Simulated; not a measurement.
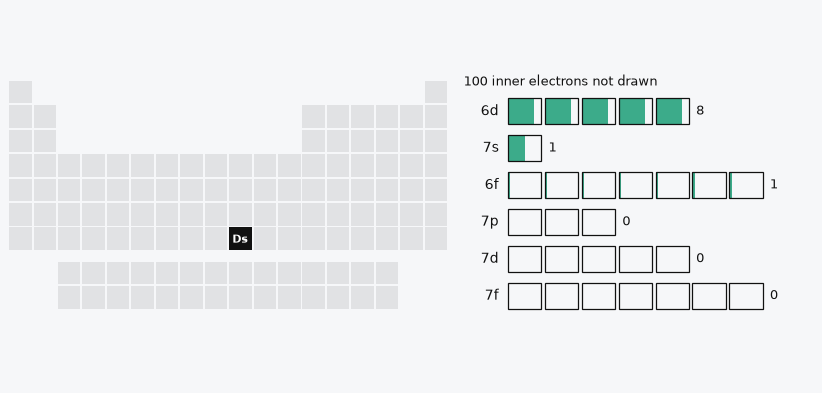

Left, the place of darmstadtium in the periodic table; right, the outer shells as the input fills them: a box for each of the 2l + 1 orbitals, shaded by the share of the shell that is filled, with the electron count at the right.

Atomic calculation, with input and output: Ds

System: Ds, configuration [Rn] 5f14 6d8 7s1 6f1 7p0 7d0 7f0.
Method: Dirac Kohn-Sham, BLYP, spin-unpolarised, spherical densities, finite nucleus (a radial solver).

The input:
```
Z 110
configuration [Rn] 5f14 6d8 7s1 6f1 7p0 7d0 7f0
relativity Dirac
functional b88,lyp
spin unpolarised
j_filling energy
nucleus finite rms 6.0522 fm
c 137.035999084
```

Energies in input and log are in hartree, lengths in bohr (the nuclear radius in fm).

The program's output:
```
1s1/2   1   2.0000       -6696.16911930
2s1/2   1   2.0000       -1348.34126896
2p1/2   1   2.0000       -1313.20813553
2p3/2   1   4.0000        -953.56427895
3s1/2   1   2.0000        -359.28485663
3p1/2   1   2.0000        -342.02417669
3p3/2   1   4.0000        -255.46261360
3d3/2   1   4.0000        -228.20373607
3d5/2   1   6.0000        -213.06523995
4s1/2   1   2.0000        -101.46011872
4p1/2   1   2.0000         -93.03894069
4p3/2   1   4.0000         -68.57214437
4d3/2   1   4.0000         -55.39670250
4d5/2   1   6.0000         -51.36693569
4f5/2   1   6.0000         -34.05237107
4f7/2   1   8.0000         -32.87627584
5s1/2   1   2.0000         -25.80790754
5p1/2   1   2.0000         -22.08283021
5p3/2   1   4.0000         -15.18931964
5d3/2   1   4.0000          -9.74788380
5d5/2   1   6.0000          -8.76167430
5f5/2   1   6.0000          -2.42002163
5f7/2   1   8.0000          -2.22307695
6s1/2   1   2.0000          -4.59782442
6p1/2   1   2.0000          -3.30284120
6p3/2   1   4.0000          -1.95700024
6d3/2   1   4.0000          -0.54152709
6d5/2   1   4.0000          -0.44579448
7s1/2   1   1.0000          -0.53246342
6f5/2   1   1.0000          -0.01220118
6f7/2   1   0.0000          -0.03447453
7p1/2   1   0.0000          -0.53083171
7p3/2   1   0.0000          -0.32855614
7d3/2   1   0.0000          -0.09157728
7d5/2   1   0.0000          -0.08617199
7f5/2   1   0.0000          -0.02190340
7f7/2   1   0.0000          -0.02188269
Etot -45063.365685253804
Ekin 63032.15141397885
Encl -123573.35740321362
Eh 16156.88326160148
Exc -679.0429576205108
err 0.0005817994856252791
it 170
```

What the run reported:

| quantity | value |
| --- | --- |
| outcome | not converged |
| total energy | −45063.3657 hartree |
| kinetic energy | 63032.1514 hartree |
| electron–nucleus energy | −123573.3574 hartree |
| Hartree energy | 16156.8833 hartree |
| exchange–correlation energy | −679.042958 hartree |
| SCF iterations | 170 |
| hardware | 1 CPU thread, shared host |
| wall time | 1.8 s |

Diagnosis:

The run did not meet its convergence test in 170 iterations, so its last values are not results.
